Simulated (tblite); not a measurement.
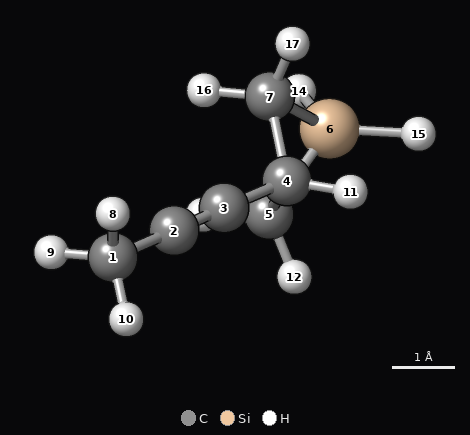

*The starting structure (ball-and-stick view, seen at a tilt; atoms are numbered from 1 in the order of the input).*

Run report: C₆H₁₀Si, geometry relaxation (part 1 of 4)

C₆H₁₀Si, SMILES CC#CC1C[SiH2]C1, computed with GFN2-xTB geometry optimisation, gas phase (tblite 0.8.0).

It belongs to a series of runs on one base structure; here: H on C replaced by propynyl.

## Input file
```
{"job": {"kind": "relax", "xc": "GFN2-xTB", "basis": "xTB"}, "charge": 0, "multiplicity": 1}
C      3.473000    -0.692300     0.060600
C      2.070000    -0.211200     0.119500
C      0.943200     0.189300     0.187200
C     -0.437400     0.712100     0.256600
C     -1.335100    -0.064700    -0.654000
Si    -2.762500     0.458700     0.410300
C     -1.222300     0.134100     1.418900
H      4.023600    -0.389000     1.005000
H      3.463800    -1.800500     0.066800
H      3.996100    -0.279700    -0.808700
H     -0.555300     1.788900     0.111600
H     -1.314300     0.331300    -1.690800
H     -1.165900    -1.173000    -0.686000
H     -3.786400    -0.523500     0.667400
H     -3.163500     1.871100     0.299900
H     -1.095700    -0.982200     1.485700
H     -1.138400     0.642700     2.389400
```

The first line tells a small driver script what to run in tblite; the rest is the geometry in Å.

Run as:
```bash
OMP_NUM_THREADS=1 python <driver script> task.json out
```

## The program's output
```
step      E/eV     max force
  0    -531.93019    4.077
  1    -532.25378    3.542
  2    -532.30656    5.551
  3    -532.53143    1.021
  4    -532.61431    0.774
  5    -532.66355    0.715
  6    -532.68711    0.481
  7    -532.71704    0.448
  8    -532.73928    0.599
  9    -532.75825    0.415
 10    -532.77102    0.327
 11    -532.78242    0.413
 12    -532.79552    0.435
 13    -532.81146    0.429
 14    -532.82485    0.274
 15    -532.83261    0.160
 16    -532.83783    0.243
 17    -532.84400    0.287
 18    -532.85154    0.249
 19    -532.85891    0.213
 20    -532.86465    0.151
 21    -532.86906    0.207
 22    -532.87288    0.161
 23    -532.87609    0.131
 24    -532.87858    0.103
 25    -532.88070    0.130
 26    -532.88278    0.118
 27    -532.88497    0.110
 28    -532.88739    0.127
 29    -532.89003    0.153
 30    -532.89268    0.170
 31    -532.89505    0.127
 32    -532.89709    0.095
 33    -532.89898    0.124
 34    -532.90091    0.124
 35    -532.90281    0.112
 36    -532.90435    0.085
 37    -532.90550    0.081
 38    -532.90657    0.096
 39    -532.90799    0.102
 40    -532.90983    0.108
 41    -532.91171    0.107
 42    -532.91343    0.094
 43    -532.91531    0.103
 44    -532.91759    0.158
 45    -532.92056    0.185
 46    -532.92379    0.151
 47    -532.92646    0.121
 48    -532.92851    0.103
 49    -532.93020    0.121
 50    -532.93191    0.116
 51    -532.93367    0.177
 52    -532.93596    0.117
 53    -532.93864    0.108
 54    -532.94050    0.157
 55    -532.94225    0.119
 56    -532.94463    0.099
 57    -532.94624    0.117
 58    -532.94771    0.099
 59    -532.94890    0.070
 60    -532.94990    0.061
 61    -532.95055    0.075
 62    -532.95105    0.069
 63    -532.95137    0.043
 64    -532.95177    0.047
 65    -532.95203    0.050
 66    -532.95237    0.041
 67    -532.95255    0.024
 68    -532.95265    0.026
 69    -532.95274    0.024
 70    -532.95284    0.026
 71    -532.95291    0.021
 72    -532.95297    0.016
 73    -532.95300    0.014
 74    -532.95303    0.017
 75    -532.95306    0.018
 76    -532.95307    0.011
 77    -532.95308    0.005
```

## Trajectory as extended XYZ (Å, eV, eV/Å), 48 of the 78 frames kept, from step=0 to step=77
```
17
Properties=species:S:1:pos:R:3:forces:R:3 step=0 energy=-531.93019
C     3.4730   -0.6923    0.0606   -0.5300  -0.0110   1.1600
C     2.0700   -0.2112    0.1195    1.3100  -0.2520  -0.0460
C     0.9432    0.1893    0.1872   -0.6490   1.1080   0.0960
C    -0.4374    0.7121    0.2566    1.8250  -2.1340   0.4170
C    -1.3351   -0.0647   -0.6540   -0.4610  -0.0540  -4.0500
Si   -2.7625    0.4587    0.4103   -1.3820  -0.1940   0.3890
C    -1.2223    0.1341    1.4189   -0.1840   0.5240   2.5650
H     4.0236   -0.3890    1.0050   -0.6260  -0.1250  -1.0200
H     3.4638   -1.8005    0.0668    0.0930   0.5780  -0.3000
H     3.9961   -0.2797   -0.8087   -0.2170  -0.2390   0.2220
H    -0.5553    1.7889    0.1116    0.4320  -0.2300   0.1860
H    -1.3143    0.3313   -1.6908    0.0970  -0.5430   0.0630
H    -1.1659   -1.1730   -0.6860    0.0700   1.1410   0.0210
H    -3.7864   -0.5235    0.6674   -0.5020  -0.0810  -0.0600
H    -3.1635    1.8711    0.2999    0.0220  -0.2990  -0.0150
H    -1.0957   -0.9822    1.4857    0.2620   1.2880   0.3540
H    -1.1384    0.6427    2.3894    0.4380  -0.4760   0.0170
17
Properties=species:S:1:pos:R:3:forces:R:3 step=2 energy=-532.30656
C     3.4609   -0.6927    0.0902   -0.6290   0.2520  -0.5700
C     2.0652   -0.2020    0.1218    5.2340  -1.8430  -0.1480
C     0.9778    0.2057    0.1881   -4.5570   1.9470   0.3910
C    -0.4020    0.6514    0.2660   -0.5080  -0.1000  -0.3260
C    -1.3519   -0.0639   -0.7512   -0.1940   0.2750   1.7840
Si   -2.7930    0.4494    0.4203    0.6130  -0.3400  -0.1090
C    -1.2318    0.1475    1.4785   -0.2230   0.0590  -1.2010
H     4.0047   -0.3915    0.9754   -0.0200   0.2070   0.2190
H     3.4669   -1.7829    0.0568   -0.0430   0.0520  -0.1330
H     3.9869   -0.2896   -0.7976   -0.3320  -0.2390   0.4100
H    -0.5377    1.7713    0.1198    0.6000  -1.1450   0.2930
H    -1.3097    0.3198   -1.7092    0.1990   0.4010  -1.9850
H    -1.1641   -1.1368   -0.6889   -0.0430   0.1840  -0.4020
H    -3.8075   -0.5288    0.6658   -0.6500  -0.2430  -0.0040
H    -3.1637    1.8614    0.2994   -0.0760  -0.1660  -0.0030
H    -1.0869   -0.9391    1.5015    0.1260   0.3660   0.6300
H    -1.1210    0.6328    2.4029    0.5020   0.3330   1.1540
17
Properties=species:S:1:pos:R:3:forces:R:3 step=3 energy=-532.53143
C     3.4557   -0.6907    0.0881   -0.0090  -0.0150  -0.3570
C     2.0875   -0.2082    0.1225    0.3350  -0.0580   0.0930
C     0.9692    0.2165    0.1905   -0.3100   0.2320   0.1180
C    -0.4086    0.6429    0.2635   -0.3100   0.1130  -0.2140
C    -1.3572   -0.0607   -0.7419   -0.0880   0.5890   0.2020
Si   -2.7884    0.4440    0.4202    0.0790  -0.2930  -0.0580
C    -1.2365    0.1490    1.4710   -0.0320   0.4620  -0.1410
H     4.0016   -0.3898    0.9731    0.0280   0.1870   0.2380
H     3.4672   -1.7798    0.0538   -0.0350  -0.0370  -0.1160
H     3.9819   -0.2940   -0.7910   -0.1700  -0.1220   0.1630
H    -0.5284    1.7554    0.1244    0.4690  -0.8750   0.2400
H    -1.3068    0.3231   -1.7357    0.1170  -0.0190  -0.7600
H    -1.1643   -1.1291   -0.6939   -0.0460   0.0320  -0.3650
H    -3.8183   -0.5326    0.6656   -0.4780  -0.1070  -0.0390
H    -3.1646    1.8583    0.2992   -0.0540  -0.2200   0.0020
H    -1.0843   -0.9279    1.5109    0.1260   0.0970   0.5850
H    -1.1127    0.6357    2.4192    0.3760   0.0320   0.4070
17
Properties=species:S:1:pos:R:3:forces:R:3 step=5 energy=-532.66355
C     3.4517   -0.6916    0.0853    0.1070  -0.0290   0.1140
C     2.0954   -0.2045    0.1292   -0.6730   0.2260   0.0850
C     0.9746    0.2316    0.1972    0.2860  -0.4000   0.0150
C    -0.4143    0.6231    0.2566    0.0330   0.0550   0.0450
C    -1.3685   -0.0339   -0.7624    0.1200   0.0830  -0.2630
Si   -2.7948    0.4228    0.4209   -0.1340  -0.1490  -0.0260
C    -1.2421    0.1735    1.4804    0.1650   0.0270   0.1340
H     3.9943   -0.3807    0.9729    0.0500   0.0790   0.1720
H     3.4662   -1.7759    0.0427   -0.0610  -0.1840  -0.0300
H     3.9700   -0.3037   -0.7806    0.1050   0.1200  -0.2810
H    -0.4933    1.7024    0.1415    0.1910   0.2810   0.0470
H    -1.2978    0.3200   -1.7928    0.0190  -0.0720   0.1530
H    -1.1679   -1.1072   -0.7185   -0.1410   0.0780  -0.3590
H    -3.8560   -0.5411    0.6624   -0.2010   0.0440  -0.0790
H    -3.1685    1.8405    0.2992   -0.0800  -0.2250   0.0120
H    -1.0738   -0.9003    1.5536    0.0290  -0.0180   0.4440
H    -1.0823    0.6371    2.4521    0.1840   0.0850  -0.1830
17
Properties=species:S:1:pos:R:3:forces:R:3 step=7 energy=-532.71704
C     3.4533   -0.6919    0.0886   -0.0170   0.0500   0.0210
C     2.0880   -0.2004    0.1369    0.3520  -0.1910   0.0020
C     0.9690    0.2213    0.2033   -0.2360  -0.2520   0.0070
C    -0.4154    0.6171    0.2553    0.0620   0.0660   0.0510
C    -1.3678   -0.0163   -0.7818   -0.0220  -0.1320   0.0600
Si   -2.8027    0.4010    0.4194    0.0950  -0.0940   0.0190
C    -1.2359    0.1848    1.4891   -0.0210  -0.2210   0.0030
H     3.9933   -0.3712    0.9833   -0.0340  -0.0590  -0.0770
H     3.4614   -1.7838    0.0355   -0.0330   0.1030   0.0490
H     3.9687   -0.3019   -0.7905   -0.0360   0.0250   0.0220
H    -0.4616    1.6949    0.1537    0.0490   0.4450  -0.0010
H    -1.2915    0.3168   -1.8165   -0.0040   0.1430   0.1810
H    -1.1794   -1.0912   -0.7566   -0.0740  -0.0170  -0.2380
H    -3.8899   -0.5428    0.6551   -0.0600   0.0670  -0.0870
H    -3.1767    1.8159    0.3001   -0.1120  -0.1470   0.0140
H    -1.0662   -0.8868    1.6065    0.0280  -0.0280   0.2310
H    -1.0535    0.6466    2.4583    0.0640   0.2420  -0.2570
17
Properties=species:S:1:pos:R:3:forces:R:3 step=8 energy=-532.73928
C     3.4552   -0.6913    0.0898   -0.0590   0.0480  -0.0310
C     2.0865   -0.2010    0.1408    0.5420  -0.2540  -0.0240
C     0.9636    0.2071    0.2060   -0.2780  -0.1550  -0.0070
C    -0.4155    0.6193    0.2557    0.0620   0.0170   0.0230
C    -1.3666   -0.0108   -0.7877   -0.0830  -0.1350   0.1790
Si   -2.8038    0.3889    0.4187    0.1330  -0.0650   0.0500
C    -1.2323    0.1848    1.4923   -0.0870  -0.1950  -0.0530
H     3.9932   -0.3680    0.9882   -0.0550  -0.1050  -0.1780
H     3.4580   -1.7865    0.0337    0.0040   0.2140   0.0690
H     3.9681   -0.2995   -0.7963   -0.0990  -0.0290   0.1730
H    -0.4463    1.7038    0.1590    0.0050   0.2350   0.0090
H    -1.2890    0.3185   -1.8200   -0.0180   0.2560   0.0960
H    -1.1869   -1.0860   -0.7806   -0.0040  -0.0630  -0.1360
H    -3.9062   -0.5414    0.6495   -0.0020   0.0600  -0.0860
H    -3.1833    1.8009    0.3009   -0.1160  -0.1040   0.0160
H    -1.0624   -0.8838    1.6367    0.0570  -0.0210   0.1070
H    -1.0392    0.6569    2.4528    0.0020   0.2960  -0.2080
17
Properties=species:S:1:pos:R:3:forces:R:3 step=10 energy=-532.77102
C     3.4574   -0.6895    0.0900   -0.0480  -0.0050  -0.0410
C     2.0912   -0.2076    0.1459    0.0590  -0.0590  -0.0210
C     0.9557    0.1732    0.2082    0.0140  -0.0300  -0.0360
C    -0.4126    0.6240    0.2573    0.0190  -0.1510  -0.0220
C    -1.3673   -0.0080   -0.7889   -0.0360  -0.0140   0.0700
Si   -2.8011    0.3692    0.4207    0.0270  -0.0010   0.0720
C    -1.2293    0.1779    1.4951   -0.0090   0.0400  -0.0270
H     3.9919   -0.3686    0.9876    0.0170  -0.0700  -0.1160
H     3.4541   -1.7814    0.0352    0.0660   0.0940   0.0460
H     3.9639   -0.2963   -0.7974   -0.0640  -0.0220   0.1530
H    -0.4256    1.7248    0.1670   -0.0180  -0.2940   0.0380
H    -1.2876    0.3352   -1.8156   -0.0680   0.3160   0.0470
H    -1.1968   -1.0838   -0.8206    0.0980  -0.0570   0.0180
H    -3.9275   -0.5357    0.6367    0.0450   0.0080  -0.0680
H    -3.1989    1.7742    0.3030   -0.0990  -0.0390   0.0220
H    -1.0534   -0.8831    1.6836    0.1040   0.0200  -0.0400
H    -1.0211    0.6875    2.4317   -0.1070   0.2630  -0.0940
17
Properties=species:S:1:pos:R:3:forces:R:3 step=11 energy=-532.78242
C     3.4567   -0.6889    0.0894   -0.0060  -0.0330  -0.0020
C     2.0943   -0.2116    0.1469   -0.2340   0.0470  -0.0080
C     0.9545    0.1598    0.2077    0.1240  -0.0020  -0.0380
C    -0.4103    0.6212    0.2576   -0.0260  -0.1790  -0.0280
C    -1.3687   -0.0087   -0.7876    0.0210   0.0330  -0.0450
Si   -2.7992    0.3630    0.4236   -0.0310   0.0210   0.0470
C    -1.2288    0.1755    1.4957    0.0660   0.1150   0.0170
H     3.9917   -0.3714    0.9831    0.0760  -0.0130   0.0030
H     3.4547   -1.7763    0.0374    0.0730  -0.0690   0.0180
H     3.9606   -0.2958   -0.7931    0.0080   0.0290   0.0120
H    -0.4200    1.7259    0.1703   -0.0100  -0.4110   0.0340
H    -1.2893    0.3502   -1.8110   -0.0890   0.2620   0.0860
H    -1.1973   -1.0849   -0.8331    0.1030  -0.0110   0.0310
H    -3.9325   -0.5332    0.6304    0.0390  -0.0280  -0.0530
H    -3.2072    1.7643    0.3044   -0.0860  -0.0150   0.0260
H    -1.0476   -0.8826    1.6975    0.1010   0.0520  -0.0440
H    -1.0187    0.7057    2.4206   -0.1320   0.2010  -0.0560
17
Properties=species:S:1:pos:R:3:forces:R:3 step=13 energy=-532.81146
C     3.4539   -0.6894    0.0893    0.1140  -0.0790   0.0730
C     2.0966   -0.2224    0.1488   -0.4160   0.1040   0.0180
C     0.9513    0.1296    0.2046    0.1520   0.0100  -0.0260
C    -0.4067    0.5999    0.2569   -0.0860  -0.1150  -0.0070
C    -1.3719   -0.0086   -0.7893    0.0520   0.0510  -0.1740
Si   -2.7964    0.3471    0.4333   -0.0820   0.0300  -0.0490
C    -1.2237    0.1763    1.4996    0.1030   0.1200   0.1000
H     3.9961   -0.3782    0.9733    0.1360   0.0960   0.2210
H     3.4610   -1.7699    0.0429    0.0640  -0.3230  -0.0450
H     3.9531   -0.2923   -0.7835    0.1280   0.1050  -0.2560
H    -0.4042    1.7010    0.1812   -0.0070  -0.2630  -0.0380
H    -1.2992    0.4049   -1.7969   -0.1090   0.0600   0.1630
H    -1.1923   -1.0848   -0.8654    0.0540   0.1170  -0.0320
H    -3.9454   -0.5304    0.6108    0.0320  -0.1140  -0.0090
H    -3.2341    1.7376    0.3098   -0.0450   0.0470   0.0350
H    -1.0257   -0.8735    1.7330    0.0500   0.1390   0.0230
H    -1.0195    0.7649    2.3913   -0.1400   0.0150   0.0020
17
Properties=species:S:1:pos:R:3:forces:R:3 step=15 energy=-532.83261
C     3.4570   -0.6935    0.0917    0.1210  -0.0550   0.0210
C     2.0930   -0.2317    0.1514    0.0720  -0.0730   0.0180
C     0.9468    0.1087    0.2018    0.0110  -0.0310  -0.0090
C    -0.4083    0.5755    0.2555   -0.0100   0.0240   0.0200
C    -1.3745   -0.0048   -0.7971   -0.0510   0.0030   0.0030
Si   -2.7973    0.3335    0.4382   -0.0440   0.0110  -0.0650
C    -1.2171    0.1835    1.5068   -0.0790   0.0200   0.0220
H     4.0055   -0.3782    0.9761    0.0270   0.0470   0.0950
H     3.4698   -1.7796    0.0441    0.0670  -0.1140  -0.0490
H     3.9516   -0.2857   -0.7865    0.0450  -0.0030  -0.0930
H    -0.3890    1.6664    0.1884   -0.0300   0.1080  -0.1120
H    -1.3126    0.4535   -1.7827   -0.0830  -0.0200   0.0670
H    -1.1860   -1.0763   -0.8974   -0.0020   0.1000  -0.1150
H    -3.9569   -0.5357    0.5939    0.0730  -0.1420   0.0140
H    -3.2593    1.7170    0.3163   -0.0080   0.0620   0.0400
H    -1.0044   -0.8555    1.7684   -0.0040   0.1230   0.0960
H    -1.0253    0.8150    2.3707   -0.1050  -0.0610   0.0480
17
Properties=species:S:1:pos:R:3:forces:R:3 step=16 energy=-532.83783
C     3.4611   -0.6961    0.0927    0.0690  -0.0320  -0.0110
C     2.0928   -0.2353    0.1527    0.2080  -0.1240   0.0130
C     0.9461    0.1027    0.2011   -0.0170  -0.0360  -0.0020
C    -0.4094    0.5706    0.2555    0.0380   0.0660   0.0150
C    -1.3761   -0.0030   -0.7992   -0.0660   0.0010   0.0830
Si   -2.7988    0.3301    0.4374   -0.0320   0.0090  -0.0340
C    -1.2171    0.1862    1.5091   -0.1210   0.0090  -0.0280
H     4.0086   -0.3765    0.9801   -0.0180  -0.0010  -0.0070
H     3.4735   -1.7857    0.0429    0.0810   0.0160  -0.0330
H     3.9527   -0.2840   -0.7903    0.0000  -0.0610   0.0270
H    -0.3854    1.6604    0.1875   -0.0310   0.1460  -0.1140
H    -1.3178    0.4642   -1.7781   -0.0720   0.0060  -0.0060
H    -1.1849   -1.0714   -0.9088   -0.0090   0.0460  -0.1190
H    -3.9585   -0.5407    0.5902    0.0860  -0.1370   0.0150
H    -3.2656    1.7133    0.3189   -0.0010   0.0490   0.0380
H    -0.9994   -0.8479    1.7804   -0.0180   0.0820   0.0980
H    -1.0288    0.8252    2.3673   -0.0970  -0.0410   0.0640
17
Properties=species:S:1:pos:R:3:forces:R:3 step=18 energy=-532.85154
C     3.4759   -0.7050    0.0948   -0.0840   0.0170  -0.0510
C     2.0988   -0.2516    0.1573    0.1690  -0.1220   0.0030
C     0.9482    0.0810    0.1986   -0.0200  -0.0040   0.0320
C    -0.4085    0.5619    0.2566    0.0910   0.0970  -0.0120
C    -1.3834    0.0019   -0.8002    0.0080   0.0370   0.0890
Si   -2.8057    0.3219    0.4347   -0.0030   0.0040   0.0630
C    -1.2237    0.1950    1.5139   -0.0500   0.0390  -0.0680
H     4.0163   -0.3737    0.9883   -0.0600  -0.0970  -0.1790
H     3.4901   -1.7994    0.0384    0.1180   0.2000   0.0110
H     3.9556   -0.2837   -0.7974   -0.0360  -0.1360   0.2060
H    -0.3780    1.6529    0.1775    0.0150   0.0800  -0.0720
H    -1.3378    0.4963   -1.7634   -0.0460   0.0450  -0.1030
H    -1.1821   -1.0570   -0.9477   -0.0380  -0.0460  -0.0760
H    -3.9558   -0.5633    0.5805    0.0880  -0.1200   0.0160
H    -3.2835    1.7055    0.3288    0.0100  -0.0060   0.0300
H    -0.9868   -0.8234    1.8191   -0.0730   0.0000   0.0490
H    -1.0466    0.8528    2.3597   -0.0900   0.0120   0.0620
17
Properties=species:S:1:pos:R:3:forces:R:3 step=20 energy=-532.86465
C     3.4870   -0.7143    0.0954   -0.1290   0.0150  -0.0130
C     2.1075   -0.2747    0.1620   -0.1500  -0.0140  -0.0080
C     0.9544    0.0581    0.1977   -0.0270   0.0590   0.0660
C    -0.4023    0.5573    0.2573    0.0120   0.0490  -0.0310
C    -1.3897    0.0083   -0.7991    0.0830   0.0550  -0.0510
Si   -2.8134    0.3153    0.4359    0.0590  -0.0280   0.0760
C    -1.2324    0.2072    1.5166    0.1070   0.0590  -0.0120
H     4.0221   -0.3770    0.9863   -0.0010  -0.0790  -0.1040
H     3.5171   -1.8041    0.0344    0.0970   0.0650   0.0340
H     3.9586   -0.2911   -0.7941    0.0290  -0.0470   0.0820
H    -0.3711    1.6495    0.1606    0.0970  -0.0130   0.0000
H    -1.3636    0.5330   -1.7499   -0.0060   0.0110  -0.0560
H    -1.1810   -1.0433   -0.9911   -0.0740  -0.0060  -0.0030
H    -3.9437   -0.5970    0.5720    0.0740  -0.0860   0.0210
H    -3.3016    1.6990    0.3418    0.0050  -0.0650   0.0220
H    -0.9795   -0.7960    1.8592   -0.1200  -0.0210  -0.0300
H    -1.0754    0.8819    2.3549   -0.0550   0.0470   0.0070
17
Properties=species:S:1:pos:R:3:forces:R:3 step=21 energy=-532.86906
C     3.4866   -0.7166    0.0951   -0.0860  -0.0030   0.0100
C     2.1077   -0.2824    0.1631   -0.2060   0.0130  -0.0130
C     0.9555    0.0540    0.1992   -0.0390   0.0690   0.0620
C    -0.3997    0.5580    0.2567   -0.0320   0.0200  -0.0210
C    -1.3895    0.0114   -0.7996    0.0530   0.0430  -0.0800
Si   -2.8142    0.3132    0.4383    0.0720  -0.0410   0.0370
C    -1.2330    0.2123    1.5167    0.1080   0.0480   0.0200
H     4.0231   -0.3805    0.9822    0.0250  -0.0330  -0.0090
H     3.5280   -1.8027    0.0339    0.0600  -0.0510   0.0300
H     3.9602   -0.2954   -0.7900    0.0490   0.0210  -0.0260
H    -0.3673    1.6494    0.1548    0.1100  -0.0100   0.0200
H    -1.3714    0.5428   -1.7483    0.0130  -0.0030  -0.0230
H    -1.1827   -1.0395   -1.0031   -0.0700   0.0280   0.0220
H    -3.9372   -0.6099    0.5707    0.0790  -0.0650   0.0230
H    -3.3059    1.6965    0.3461   -0.0020  -0.0800   0.0210
H    -0.9813   -0.7884    1.8689   -0.1080  -0.0130  -0.0550
H    -1.0860    0.8899    2.3549   -0.0250   0.0560  -0.0160
17
Properties=species:S:1:pos:R:3:forces:R:3 step=23 energy=-532.87609
C     3.4814   -0.7200    0.0945    0.0370  -0.0370   0.0120
C     2.1006   -0.2940    0.1637   -0.0470  -0.0150  -0.0240
C     0.9526    0.0524    0.2053   -0.0260   0.0350   0.0200
C    -0.3978    0.5609    0.2549   -0.0530  -0.0010   0.0130
C    -1.3877    0.0186   -0.8036   -0.0470   0.0090  -0.0470
Si   -2.8110    0.3072    0.4431    0.0320  -0.0330  -0.0410
C    -1.2292    0.2220    1.5175   -0.0210   0.0080   0.0400
H     4.0253   -0.3868    0.9760   -0.0010   0.0330   0.0870
H     3.5461   -1.8034    0.0350   -0.0310  -0.1260   0.0140
H     3.9640   -0.3003   -0.7852   -0.0070   0.0720  -0.0920
H    -0.3544    1.6499    0.1482    0.0710   0.0370   0.0330
H    -1.3807    0.5564   -1.7494    0.0400   0.0010   0.0080
H    -1.1897   -1.0324   -1.0195   -0.0280   0.0600   0.0470
H    -3.9236   -0.6317    0.5704    0.0970  -0.0340   0.0260
H    -3.3122    1.6870    0.3536   -0.0180  -0.0830   0.0200
H    -0.9902   -0.7785    1.8806   -0.0370   0.0200  -0.0740
H    -1.1005    0.9049    2.3545    0.0390   0.0540  -0.0400
```

Timing: the GFN2-xTB geometry optimisation behind this (17 atoms in its input) took 0.88 s on one thread of Arm Neoverse N1, with a peak memory of 0.18 GiB. The host was shared with other jobs, which can slow a run.
